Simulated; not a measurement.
# C2H6FNOSi: geometry optimisation

Aim: relax C2H6FNOSi at this level.

Method: RKS r2SCAN0-D4/def2-SVP; program: unnamed code.

**1. Where the work starts**

SMILES `CC1(F)N[SiH]1O`, 12 atoms, charge 0, spin multiplicity 1.

Atoms are counted from 1 here; the program's logs count them from 0.

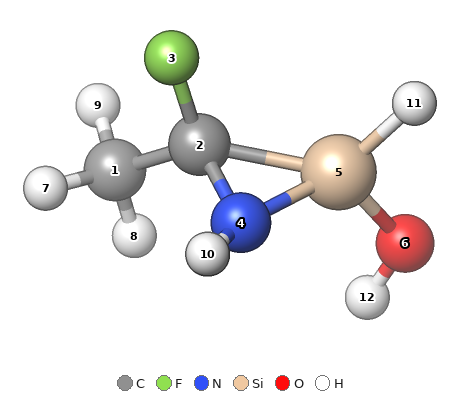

Start geometry, drawn with carbon grey, fluorine green, nitrogen blue, silicon light orange, oxygen red, hydrogen white; atoms are numbered from 1 in the order of the file.

Geometry (Å):

| atom | x (Å) | y (Å) | z (Å) |
| --- | --- | --- | --- |
| C1 | 1.36863 | 0.09082 | -0.92989 |
| C2 | 0.51467 | 0.38705 | 0.28084 |
| F3 | 1.30355 | 1.10444 | 1.20365 |
| N4 | -0.79833 | 0.95333 | 0.09335 |
| Si5 | -0.99437 | -0.48727 | 1.00102 |
| O6 | -1.90358 | -1.75442 | 0.39859 |
| H7 | 1.67844 | 1.04048 | -1.41980 |
| H8 | 0.81320 | -0.51596 | -1.67034 |
| H9 | 2.28554 | -0.45760 | -0.63753 |
| H10 | -1.01328 | 1.91795 | -0.17668 |
| H11 | -1.28715 | -0.48825 | 2.46197 |
| H12 | -1.89032 | -1.84575 | -0.57117 |

**2. Relaxation**

File input.yaml:

```yaml
crystal:
  periodic: [false, false, false]
  atoms:
    - { symbol: C, position_ang: [1.368627, 0.090816, -0.929891] }
    - { symbol: C, position_ang: [0.514665, 0.38705, 0.28084] }
    - { symbol: F, position_ang: [1.303546, 1.104437, 1.20365] }
    - { symbol: "N", position_ang: [-0.798328, 0.953328, 0.093351] }
    - { symbol: Si, position_ang: [-0.994371, -0.48727, 1.001018] }
    - { symbol: O, position_ang: [-1.903575, -1.754425, 0.398588] }
    - { symbol: H, position_ang: [1.678445, 1.040477, -1.419802] }
    - { symbol: H, position_ang: [0.813202, -0.515963, -1.670342] }
    - { symbol: H, position_ang: [2.285544, -0.457604, -0.637531] }
    - { symbol: H, position_ang: [-1.013281, 1.917948, -0.176682] }
    - { symbol: H, position_ang: [-1.287153, -0.488249, 2.461966] }
    - { symbol: H, position_ang: [-1.890322, -1.845747, -0.571166] }
basis:
  gaussian: { orbitals: def2-SVP }
hamiltonian:
  xc: { name: r2SCAN0 }
  dispersion: d4
output:
  forces: true
relax:
  f_tol: 0.003
  max_steps: 120
```

Launch:

```
> dft run input.yaml --threads 1 --pin off --max-ram 2560MiB --backend cpu --events-out ev --progress --plain --runs-dir out
```

Log:

```text
Warning: RAYON_NUM_THREADS=1 ignored (pool sized by the plan → 1); use --threads N
The last accepted step is kept in <dir> (removed where the run ends without a failure and the disk answers)
Engine: dft, aarch64-unknown-linux-gnu
Functional definition: r2SCAN0
  parameter a = 0.25
  parameter k0 = 0.174
  parameter k1 = 0.065
  parameter a1 = 4.9479
  exchange = (1 - a)*r2scan_x(k0 = k0, k1 = k1, a1 = a1) + a*exact_x
  correlation = r2scan_c
1271 factors; integrals over basis functions are off by at most 4.2e-4 eV
mean field evaluation 1: about -16280.3770 eV, gradient 6.4e1 eV
mean field evaluation 2: about -16275.9601 eV, gradient 7.9e1 eV
mean field evaluation 4: about -16288.5688 eV, gradient 2.4e0 eV
mean field evaluation 8: about -16288.6141 eV, gradient 9.7e-2 eV
mean field evaluation 16: about -16288.6141 eV, gradient 2.2e-5 eV
mean field -16288.61409476 eV, -598.5955271634 hartree, gradient 2.2e-5 eV, S^2 0.000000; 0 other end points of the search recorded, 0 dependent functions left out
the calculation of the forces begins
reference -16288.61410281 eV, -598.5955274591 hartree; 28, 28 occupied and 90, 90 virtual orbitals, 1271 factors
relax step   1: F+E_penalty+E_count = -16288.68794300 eV  Δ(F+E_penalty+E_count) = +0.000e0 eV  max|allowed force component| = 7.867e-1 eV/Å  Δτ_max = 0.0000 Å  (27 SCF iters, accepted)
these checks for a lower state are left out or cut short: starts, cluster_reference, orbital_swaps, neighbouring_geometries, increment
1271 factors; integrals over basis functions are off by at most 3.9e-4 eV
mean field -16288.67089261 eV, -598.5976144457 hartree, gradient 1.5e-5 eV, S^2 0.000000; 0 other end points of the search recorded, 0 dependent functions left out
the calculation of the forces begins
reference -16288.67090060 eV, -598.5976147392 hartree; 28, 28 occupied and 90, 90 virtual orbitals, 1271 factors
relax step   2: F+E_penalty+E_count = -16288.74498970 eV  Δ(F+E_penalty+E_count) = -5.705e-2 eV  max|allowed force component| = 3.851e-1 eV/Å  Δτ_max = 0.0276 Å  (30 SCF iters, accepted)
these checks for a lower state are left out or cut short: starts, cluster_reference, orbital_swaps, neighbouring_geometries, increment
1271 factors; integrals over basis functions are off by at most 3.8e-4 eV
mean field -16288.68241069 eV, -598.5980377273 hartree, gradient 1.5e-5 eV, S^2 0.000000; 0 other end points of the search recorded, 0 dependent functions left out
the calculation of the forces begins
reference -16288.68241866 eV, -598.5980380203 hartree; 28, 28 occupied and 90, 90 virtual orbitals, 1271 factors
relax step   3: F+E_penalty+E_count = -16288.75673364 eV  Δ(F+E_penalty+E_count) = -1.174e-2 eV  max|allowed force component| = 7.789e-2 eV/Å  Δτ_max = 0.0282 Å  (30 SCF iters, accepted)
these checks for a lower state are left out or cut short: starts, cluster_reference, orbital_swaps, neighbouring_geometries, increment
1271 factors; integrals over basis functions are off by at most 3.8e-4 eV
mean field evaluation 32: about -16288.6482 eV, gradient 4.8e-1 eV
mean field -16288.68301910 eV, -598.5980600860 hartree, gradient 1.8e-5 eV, S^2 0.000000; 0 other end points of the search recorded, 0 dependent functions left out
the calculation of the forces begins
reference -16288.68302707 eV, -598.5980603790 hartree; 28, 28 occupied and 90, 90 virtual orbitals, 1271 factors
relax step   4: F+E_penalty+E_count = -16288.75734676 eV  Δ(F+E_penalty+E_count) = -6.131e-4 eV  max|allowed force component| = 4.812e-2 eV/Å  Δτ_max = 0.0046 Å  (24 SCF iters, accepted)
these checks for a lower state are left out or cut short: starts, cluster_reference, orbital_swaps, neighbouring_geometries, increment
1271 factors; integrals over basis functions are off by at most 3.8e-4 eV
mean field -16288.68347215 eV, -598.5980767353 hartree, gradient 2.0e-5 eV, S^2 0.000000; 0 other end points of the search recorded, 0 dependent functions left out
the calculation of the forces begins
reference -16288.68348013 eV, -598.5980770286 hartree; 28, 28 occupied and 90, 90 virtual orbitals, 1271 factors
relax step   5: F+E_penalty+E_count = -16288.75780677 eV  Δ(F+E_penalty+E_count) = -4.600e-4 eV  max|allowed force component| = 2.277e-2 eV/Å  Δτ_max = 0.0073 Å  (23 SCF iters, accepted)
these checks for a lower state are left out or cut short: starts, cluster_reference, orbital_swaps, neighbouring_geometries, increment
1271 factors; integrals over basis functions are off by at most 3.8e-4 eV
mean field -16288.68370533 eV, -598.5980853045 hartree, gradient 1.9e-5 eV, S^2 0.000000; 0 other end points of the search recorded, 0 dependent functions left out
the calculation of the forces begins
reference -16288.68371332 eV, -598.5980855981 hartree; 28, 28 occupied and 90, 90 virtual orbitals, 1271 factors
relax step   6: F+E_penalty+E_count = -16288.75804198 eV  Δ(F+E_penalty+E_count) = -2.352e-4 eV  max|allowed force component| = 2.009e-2 eV/Å  Δτ_max = 0.0090 Å  (24 SCF iters, accepted)
these checks for a lower state are left out or cut short: starts, cluster_reference, orbital_swaps, neighbouring_geometries, increment
1271 factors; integrals over basis functions are off by at most 3.8e-4 eV
mean field -16288.68374032 eV, -598.5980865905 hartree, gradient 1.3e-5 eV, S^2 0.000000; 0 other end points of the search recorded, 0 dependent functions left out
the calculation of the forces begins
reference -16288.68374831 eV, -598.5980868839 hartree; 28, 28 occupied and 90, 90 virtual orbitals, 1271 factors
relax step   7: F+E_penalty+E_count = -16288.75808336 eV  Δ(F+E_penalty+E_count) = -4.138e-5 eV  max|allowed force component| = 6.533e-2 eV/Å  Δτ_max = 0.0061 Å  (24 SCF iters, accepted)
these checks for a lower state are left out or cut short: starts, cluster_reference, orbital_swaps, neighbouring_geometries, increment
1271 factors; integrals over basis functions are off by at most 3.8e-4 eV
mean field -16288.68383842 eV, -598.5980901956 hartree, gradient 9.6e-6 eV, S^2 0.000000; 0 other end points of the search recorded, 0 dependent functions left out
the calculation of the forces begins
reference -16288.68384641 eV, -598.5980904891 hartree; 28, 28 occupied and 90, 90 virtual orbitals, 1271 factors
relax step   8: F+E_penalty+E_count = -16288.75818306 eV  Δ(F+E_penalty+E_count) = -9.970e-5 eV  max|allowed force component| = 2.584e-2 eV/Å  Δτ_max = 0.0038 Å  (24 SCF iters, accepted)
these checks for a lower state are left out or cut short: starts, cluster_reference, orbital_swaps, neighbouring_geometries, increment
1271 factors; integrals over basis functions are off by at most 3.8e-4 eV
mean field evaluation 64: about -16288.6839 eV, gradient 3.4e-4 eV
mean field -16288.68386273 eV, -598.5980910890 hartree, gradient 1.3e-5 eV, S^2 0.000000; 0 other end points of the search recorded, 0 dependent functions left out
the calculation of the forces begins
reference -16288.68387072 eV, -598.5980913825 hartree; 28, 28 occupied and 90, 90 virtual orbitals, 1271 factors
relax step   9: F+E_penalty+E_count = -16288.75821341 eV  Δ(F+E_penalty+E_count) = -3.035e-5 eV  max|allowed force component| = 1.046e-2 eV/Å  Δτ_max = 0.0042 Å  (23 SCF iters, accepted)
these checks for a lower state are left out or cut short: starts, cluster_reference, orbital_swaps, neighbouring_geometries, increment
1271 factors; integrals over basis functions are off by at most 3.8e-4 eV
mean field -16288.68385721 eV, -598.5980908860 hartree, gradient 8.4e-6 eV, S^2 0.000000; 0 other end points of the search recorded, 0 dependent functions left out
the calculation of the forces begins
reference -16288.68386520 eV, -598.5980911795 hartree; 28, 28 occupied and 90, 90 virtual orbitals, 1271 factors
relax step  10: F+E_penalty+E_count = -16288.75821449 eV  Δ(F+E_penalty+E_count) = -1.079e-6 eV  max|allowed force component| = 2.047e-2 eV/Å  Δτ_max = 0.0025 Å  (24 SCF iters, accepted)
these checks for a lower state are left out or cut short: starts, cluster_reference, orbital_swaps, neighbouring_geometries, increment
1271 factors; integrals over basis functions are off by at most 3.8e-4 eV
mean field -16288.68387266 eV, -598.5980914537 hartree, gradient 6.7e-5 eV, S^2 0.000000; 0 other end points of the search recorded, 0 dependent functions left out
the calculation of the forces begins
reference -16288.68388064 eV, -598.5980917472 hartree; 28, 28 occupied and 90, 90 virtual orbitals, 1271 factors
relax step  11: F+E_penalty+E_count = -16288.75822913 eV  Δ(F+E_penalty+E_count) = -1.464e-5 eV  max|allowed force component| = 6.708e-3 eV/Å  Δτ_max = 0.0020 Å  (20 SCF iters, accepted)
these checks for a lower state are left out or cut short: starts, cluster_reference, orbital_swaps, neighbouring_geometries, increment
1271 factors; integrals over basis functions are off by at most 3.8e-4 eV
mean field -16288.68387212 eV, -598.5980914338 hartree, gradient 2.9e-5 eV, S^2 0.000000; 0 other end points of the search recorded, 0 dependent functions left out
the calculation of the forces begins
reference -16288.68388010 eV, -598.5980917272 hartree; 28, 28 occupied and 90, 90 virtual orbitals, 1271 factors
relax step  12: F+E_penalty+E_count = -16288.75823106 eV  Δ(F+E_penalty+E_count) = -1.933e-6 eV  max|allowed force component| = 4.167e-3 eV/Å  Δτ_max = 0.0011 Å  (20 SCF iters, accepted)
these checks for a lower state are left out or cut short: starts, cluster_reference, orbital_swaps, neighbouring_geometries, increment
1271 factors; integrals over basis functions are off by at most 3.8e-4 eV
mean field -16288.68387192 eV, -598.5980914265 hartree, gradient 3.7e-5 eV, S^2 0.000000; 0 other end points of the search recorded, 0 dependent functions left out
the calculation of the forces begins
reference -16288.68387990 eV, -598.5980917199 hartree; 28, 28 occupied and 90, 90 virtual orbitals, 1271 factors
relax step  13: F+E_penalty+E_count = -16288.75823169 eV  Δ(F+E_penalty+E_count) = -6.250e-7 eV  max|allowed force component| = 1.487e-3 eV/Å  Δτ_max = 0.0011 Å  (20 SCF iters, accepted)
1271 factors; integrals over basis functions are off by at most 3.8e-4 eV
mean field evaluation 96: about -16288.6839 eV, gradient 4.7e-2 eV
mean field -16288.68387192 eV, -598.5980914265 hartree, gradient 3.7e-5 eV, S^2 0.000000; 1 other end points of the search recorded, 0 dependent functions left out
the calculation of the forces begins
reference -16288.68387990 eV, -598.5980917199 hartree; 28, 28 occupied and 90, 90 virtual orbitals, 1271 factors
Total energy: -16288.75823967 eV, -598.6008243911 hartree
Atom 0 at     1.344631     0.085709    -0.918389 Å, force    -0.000235    -0.000234    -0.000334 eV/Å
Atom 1 at     0.507170     0.374023     0.291187 Å, force     0.000274     0.000328    -0.001099 eV/Å
Atom 2 at     1.292203     1.081648     1.191935 Å, force     0.000252     0.000334     0.000617 eV/Å
Atom 3 at    -0.788876     0.954004     0.107257 Å, force     0.000439     0.001002    -0.000470 eV/Å
Atom 4 at    -0.992826    -0.466746     0.994932 Å, force    -0.000921    -0.000588    -0.000250 eV/Å
Atom 5 at    -1.847663    -1.729353     0.379843 Å, force    -0.000032     0.001137    -0.000848 eV/Å
Atom 6 at     1.649357     1.029419    -1.392670 Å, force    -0.000111    -0.000465     0.000306 eV/Å
Atom 7 at     0.786094    -0.505142    -1.650648 Å, force     0.000332     0.000262     0.000538 eV/Å
Atom 8 at     2.250851    -0.461588    -0.639252 Å, force    -0.000272     0.000223    -0.000257 eV/Å
Atom 9 at    -0.993488     1.896013    -0.195501 Å, force    -0.000135    -0.001487     0.000657 eV/Å
Atom 10 at    -1.275230    -0.474889     2.436936 Å, force     0.000111    -0.000164     0.000109 eV/Å
Atom 11 at    -1.855225    -1.838298    -0.571631 Å, force     0.000296    -0.000347     0.001030 eV/Å
Dipole moment:    -0.204655    -0.058151    -0.469864 e Å
```

Run time: 2 min. Hardware: 1 thread of Arm Neoverse V2, shared host; peak memory 0.3 GiB.

The steps of the relaxation:

| step | energy from step 1 (eV) | largest force component (eV/Å) |
| --- | --- | --- |
| 1 | 0.0000 | 0.7867 |
| 2 | -0.0570 | 0.3851 |
| 3 | -0.0688 | 0.0779 |
| 4 | -0.0694 | 0.0481 |
| 5 | -0.0699 | 0.0228 |
| 6 | -0.0701 | 0.0201 |
| 7 | -0.0701 | 0.0653 |
| 8 | -0.0702 | 0.0258 |
| 9 | -0.0703 | 0.0105 |
| 10 | -0.0703 | 0.0205 |
| 11 | -0.0703 | 0.0067 |
| 12 | -0.0703 | 0.0042 |
| 13 | -0.0703 | 0.0015 |

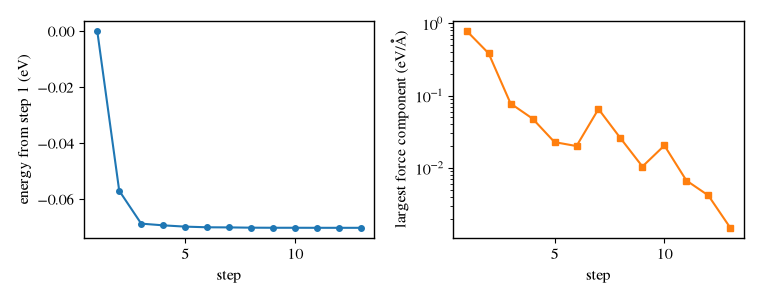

Energy and force, step by step.

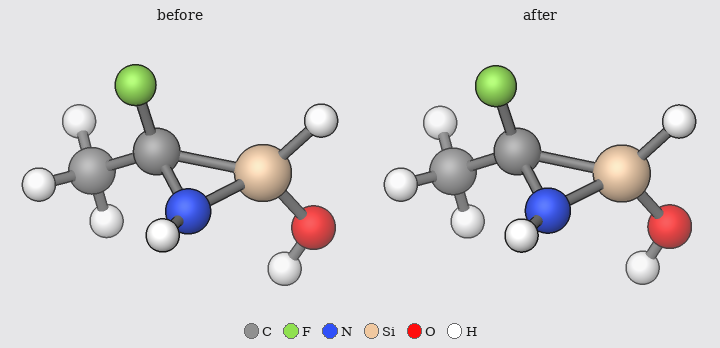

The geometry before (left) and after (right).

Bonds that changed most:

| bond | before (Å) | after (Å) | change (Å) |
| --- | --- | --- | --- |
| C2–Si5 | 1.887 | 1.858 | -0.029 |
| Si5–O6 | 1.672 | 1.644 | -0.028 |
| N4–Si5 | 1.714 | 1.688 | -0.026 |
| C2–F3 | 1.410 | 1.389 | -0.022 |
| Si5–H11 | 1.490 | 1.469 | -0.021 |
| O6–H12 | 0.974 | 0.958 | -0.016 |
| N4–H10 | 1.025 | 1.010 | -0.014 |
| C1–H7 | 1.113 | 1.099 | -0.013 |

**3. Summary of results**

| quantity | value |
| --- | --- |
| energy gained | 0.0703 eV |
| root mean square move | 0.035 Å |
| dipole moment | 2.48 D |

**Reading.** Bond lengths: C1–C2 1.499 Å, C1–H7 1.099 Å, C1–H8 1.094 Å, C1–H9 1.095 Å, C2–F3 1.389 Å, C2–N4 1.432 Å, C2–Si5 1.858 Å, N4–Si5 1.688 Å, N4–H10 1.010 Å, Si5–O6 1.644 Å, Si5–H11 1.469 Å, O6–H12 0.958 Å. Angles: C2–C1–H7 109.7°, C2–C1–H8 111.0°, C2–C1–H9 110.7°, H7–C1–H8 108.4°, H7–C1–H9 108.0°, H8–C1–H9 108.9°, C1–C2–F3 107.8°, C1–C2–N4 118.7°, C1–C2–Si5 132.0°, F3–C2–N4 112.9°, F3–C2–Si5 116.2°, N4–C2–Si5 60.1°, C2–N4–Si5 72.6°, C2–N4–H10 126.8°, Si5–N4–H10 156.6°, C2–Si5–N4 47.3°, C2–Si5–O6 128.7°, C2–Si5–H11 122.0° and more. No frequencies were computed here.
